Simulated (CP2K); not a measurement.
**PM3 run of C9H18O (2,6-dimethyl-4-heptanone)**

What is the energy difference between two shapes of C9H18O (2,6-dimethyl-4-heptanone) at PM3? 

The results are computed with CP2K 2026.2.

2 further runs of the same task are left out: 1 that didn't finish, 1 set aside as unsound or not needed.

**1. The system as given**

C9H18O: 28 atoms, total charge 0, spin state singlet. SMILES: `CC(C)CC(=O)CC(C)C`. Geometry: relaxed at GFN2-xTB. This is one conformer, not always the lowest.

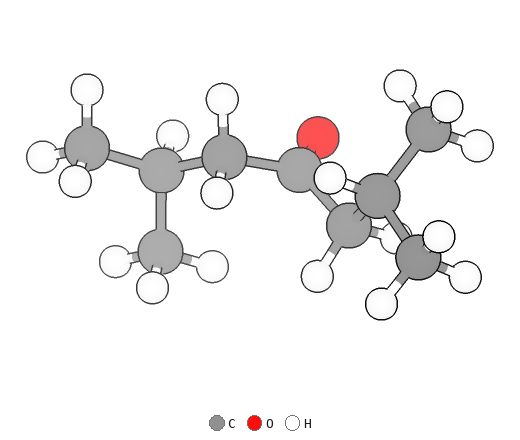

Viewed from a chosen angle; carbon grey, oxygen red, hydrogen white.

**2. Energy and gradient at PM3**

Contents of run.inp:

```
&global
  project run
  run_type ENERGY_FORCE
  print_level MEDIUM
&end global

&force_eval
  method QUICKSTEP
  &dft
    charge 0
    multiplicity 1
    &qs
      method PM3
      eps_default 1.0E-10
      &se
        &coulomb
          cutoff [angstrom] 50
          rc_range [angstrom] 0
        &end coulomb
        &exchange
          cutoff [angstrom] 50
          rc_range [angstrom] 0
        &end exchange
      &end se
    &end qs
    &poisson
      periodic NONE
      poisson_solver ANALYTIC
    &end poisson
    &scf
      scf_guess ATOMIC
      eps_scf 1.0E-07
      max_scf 40
      &ot ON
        minimizer DIIS
        preconditioner FULL_ALL
      &end ot
      &outer_scf
        eps_scf 1.0E-07
        max_scf 5
      &end outer_scf
    &end scf
    &print
      &moments
        periodic F
        reference COM
        max_moment 1
      &end moments
      &mo_cubes
        nlumo 5
        nhomo -1
        write_cube F
      &end mo_cubes
      &hirshfeld OFF
      &end hirshfeld
    &end print
  &end dft
  &subsys
    &cell
      abc [angstrom] 14.4 14.9 11.6
      periodic NONE
    &end cell
    &coord
      C     -0.972460    -2.456280    -1.157290
      C     -1.802830    -1.644490    -0.166330
      C     -2.329210    -2.538820     0.951780
      C     -0.959810    -0.499840     0.417450
      C     -0.577240     0.489410    -0.664590
      O     -1.403540     1.019000    -1.365740
      C      0.903090     0.761130    -0.806790
      C      1.455100     1.556180     0.388370
      C      0.842550     2.953330     0.423750
      C      2.976960     1.640130     0.298850
      H     -1.558880    -3.279660    -1.558020
      H     -0.091510    -2.870400    -0.669310
      H     -0.649430    -1.831990    -1.987290
      H     -2.648740    -1.199180    -0.699420
      H     -2.934860    -3.342450     0.539720
      H     -2.943140    -1.970170     1.646370
      H     -1.503480    -2.981970     1.505360
      H     -1.560330     0.034190     1.158180
      H     -0.074770    -0.904150     0.909000
      H      1.425610    -0.195270    -0.876900
      H      1.072990     1.327420    -1.724580
      H      1.190090     1.033760     1.314110
      H     -0.242390     2.897920     0.468410
      H      1.117070     3.509340    -0.469880
      H      1.196660     3.502920     1.293080
      H      3.276870     2.137200    -0.621000
      H      3.421490     0.647330     0.313940
      H      3.374160     2.205400     1.138760
    &end coord
    &topology
      &center_coordinates
      &end center_coordinates
    &end topology
  &end subsys
  &print
    &forces ON
    &end forces
  &end print
&end force_eval
```

Started as:

```console
OMP_NUM_THREADS=1 cp2k.psmp run.inp > run.out
```

Output:

```text
CP2K| version string:                                       CP2K version 2026.2
[...]
 GLOBAL| Method name                                                        CP2K
[...]
 GLOBAL| Run type                                                   ENERGY_FORCE
[...]
                             - Atoms:                                         28
[...]
                             - Spherical basis functions:                     58
[...]
 Number of electrons:                                                         60
[...]
     1 OT DIIS     0.15E+00    0.0     0.27446447       -43.7834670564 -4.38E+01
[...]
    11 OT DIIS     0.15E+00    0.0     0.00000003       -60.2388288093 -1.56E-11
  *** SCF run converged in    11 steps ***
  Core-core repulsion energy [eV]:                           7625.45262831686523
  Core Hamiltonian energy [eV]:                             -2462.01118265499554
  Two-electron integral energy [eV]:                       -13605.24667892077014
  Electronic energy [eV]:                                   -9264.63452211538242
  Total energy [eV]:                                        -1639.18189379851515
  Atomic reference energy [eV]:                              1635.67679549811396
  Heat of formation [kcal/mol]:                               -80.82949341601339
[...]
 SE_DIPOLE| Moment [Debye]         -1.65963644       1.08310950      -1.49533987
 SE_DIPOLE| Derivative [a.u.]       0.00000000       0.00000000       0.00000000
 *** WARNING in qs_scf_post_se.F:140 :: Printing of MO cube files not ***
 *** implemented for Semi-Empirical method.                           ***
 ENERGY| Total FORCE_EVAL ( QS ) energy [hartree]            -60.238828809273400
 FORCES| Atomic forces [hartree/bohr]
 FORCES|   Atom     x               y               z               |f|
 FORCES|      1 -7.44876411E-03  4.48196733E-03  9.55182020E-03   1.29154708E-02
 FORCES|      2  1.31816610E-02 -5.52674656E-03  6.85719553E-03   1.58531462E-02
 FORCES|      3  5.73130959E-03  7.74542346E-03 -9.40728586E-03   1.34661250E-02
 FORCES|      4 -1.18775709E-02 -5.24697522E-03 -1.39142229E-02   1.90318953E-02
 FORCES|      5  1.17123939E-02 -9.24870241E-03  1.35480921E-02   2.01561273E-02
 FORCES|      6 -1.29963165E-02  1.07547993E-02 -1.30293308E-02   2.13150983E-02
 FORCES|      7 -3.34999337E-03  9.57245927E-03  1.18703668E-02   1.56128166E-02
 FORCES|      8  1.96064694E-03  6.23780462E-03 -1.29468858E-02   1.45043509E-02
 FORCES|      9  7.08734436E-03 -1.07424505E-02 -3.85778457E-05   1.28698167E-02
 FORCES|     10 -1.36606958E-02 -5.34248373E-04  2.30881590E-04   1.36730880E-02
 FORCES|     11 -2.67943855E-03 -5.55127580E-03 -3.28773783E-03   6.98607715E-03
 FORCES|     12  5.73756473E-03 -3.07155697E-03  1.11583289E-03   6.60296859E-03
 FORCES|     13  3.16778245E-03  2.77436486E-03 -5.54341798E-03   6.96142435E-03
[...]
```

Run time: 0.83 s. Hardware: 1 thread of Arm Neoverse V1, shared host.

**3. The distorted shape at the same level**

Contents of qs.inp:

```
&GLOBAL
 PROJECT qs
 RUN_TYPE ENERGY_FORCE
 PRINT_LEVEL MEDIUM
&END GLOBAL

&FORCE_EVAL
 METHOD QS
 &DFT
  &QS
   METHOD PM3
   EPS_DEFAULT 1.0E-10
   &SE
    &COULOMB
     CUTOFF [angstrom] 50
     RC_RANGE [angstrom] 0
    &END COULOMB
    &EXCHANGE
     CUTOFF [angstrom] 50
     RC_RANGE [angstrom] 0
    &END EXCHANGE
   &END SE
  &END QS
  &POISSON
   PERIODIC NONE
   POISSON_SOLVER ANALYTIC
  &END POISSON
  &SCF
   SCF_GUESS ATOMIC
   EPS_SCF 1.0E-07
   MAX_SCF 40
   &OT
    MINIMIZER DIIS
    PRECONDITIONER FULL_ALL
   &END OT
   &OUTER_SCF
    EPS_SCF 1.0E-07
    MAX_SCF 5
   &END OUTER_SCF
  &END SCF
  &PRINT
   &MOMENTS
    PERIODIC F
    REFERENCE COM
    MAX_MOMENT 1
   &END MOMENTS
   &MO_CUBES
    NLUMO 5
    NHOMO -1
    WRITE_CUBE F
   &END MO_CUBES
   &HIRSHFELD OFF
   &END HIRSHFELD
  &END PRINT
 &END DFT
 &SUBSYS
  &CELL
   ABC 14.3 14.9 11.6
   PERIODIC NONE
  &END CELL
  &COORD
   C     -0.955073    -2.474507    -1.146328
   C     -1.817436    -1.632803    -0.194004
   C     -2.335601    -2.518472     0.960575
   C     -0.942943    -0.503831     0.431123
   C     -0.591113     0.471615    -0.641242
   O     -1.362731     1.025339    -1.377950
   C      0.883983     0.750107    -0.799380
   C      1.491914     1.555229     0.400141
   C      0.842397     2.935070     0.410499
   C      3.006661     1.653297     0.270047
   H     -1.565786    -3.282808    -1.546716
   H     -0.096276    -2.857455    -0.645104
   H     -0.672830    -1.832361    -1.994530
   H     -2.669737    -1.177231    -0.692907
   H     -2.919408    -3.335464     0.515960
   H     -2.905012    -1.984499     1.615502
   H     -1.489653    -2.960437     1.492284
   H     -1.565607     0.074150     1.145707
   H     -0.067089    -0.909099     0.903332
   H      1.450111    -0.194602    -0.887572
   H      1.076581     1.321905    -1.739188
   H      1.184613     1.026974     1.299596
   H     -0.262795     2.897161     0.485452
   H      1.128719     3.534942    -0.471765
   H      1.192641     3.522730     1.301998
   H      3.282897     2.120622    -0.636591
   H      3.418117     0.624753     0.343228
   H      3.360575     2.237175     1.074308
  &END COORD
  &TOPOLOGY
   &CENTER_COORDINATES
   &END CENTER_COORDINATES
  &END TOPOLOGY
 &END SUBSYS
 &PRINT
  &FORCES ON
  &END FORCES
 &END PRINT
&END FORCE_EVAL
```

Started as:

```console
OMP_NUM_THREADS=1 cp2k.psmp -i qs.inp > qs.out 2>&1
```

Output, shortened:

```text
CP2K| version string:                                       CP2K version 2026.2
[...]
 GLOBAL| Method name                                                        CP2K
[...]
 GLOBAL| Run type                                                   ENERGY_FORCE
[...]
                             - Atoms:                                         28
[...]
                             - Spherical basis functions:                     58
[...]
 Number of electrons:                                                         60
[...]
     1 OT DIIS     0.15E+00    0.0     0.27380518       -43.7767663377 -4.38E+01
[...]
    11 OT DIIS     0.15E+00    0.0     0.00000003       -60.2241755623 -1.68E-11
  *** SCF run converged in    11 steps ***
  Core-core repulsion energy [eV]:                           7625.94171175712017
  Core Hamiltonian energy [eV]:                             -2462.21070111844074
  Two-electron integral energy [eV]:                       -13605.02833861937870
  Electronic energy [eV]:                                   -9264.72487042813009
  Total energy [eV]:                                        -1638.78315867101014
  Atomic reference energy [eV]:                              1635.67679549811396
  Heat of formation [kcal/mol]:                               -71.63444220740462
[...]
 SE_DIPOLE| Moment [Debye]         -1.50139789       1.20196681      -1.57353640
 SE_DIPOLE| Derivative [a.u.]       0.00000000       0.00000000       0.00000000
 *** WARNING in qs_scf_post_se.F:140 :: Printing of MO cube files not ***
 *** implemented for Semi-Empirical method.                           ***
 ENERGY| Total FORCE_EVAL ( QS ) energy [hartree]            -60.224175562322927
[...]
```

It took 0.85 s on 1 thread of Arm Neoverse V1, shared host.

**4. What came out**

Level: PM3.

| quantity | value |
| --- | --- |
| first shape: total energy | -60.23883 Eh |
| first shape: dipole moment | 2.48 D |
| first shape: heat of formation at this unrelaxed shape | -80.8 kcal/mol |
| first shape: largest force on an atom | 1.096 eV/Å |
| distorted shape: total energy | -60.22418 Eh |
| distorted shape: dipole moment | 2.48 D |
| distorted shape: heat of formation at this unrelaxed shape | -71.6 kcal/mol |
| distorted shape: largest force on an atom | 3.578 eV/Å |
| energy change with the atoms displaced | 0.399 eV |

What this shows: With the atoms displaced the energy rises by 0.40 eV (38.5 kJ/mol). The first shape isn't relaxed at this level, so the change isn't measured from a minimum. The largest force (first shape) is 1.10 eV/Å: the shape isn't a stationary point for this species at this level.
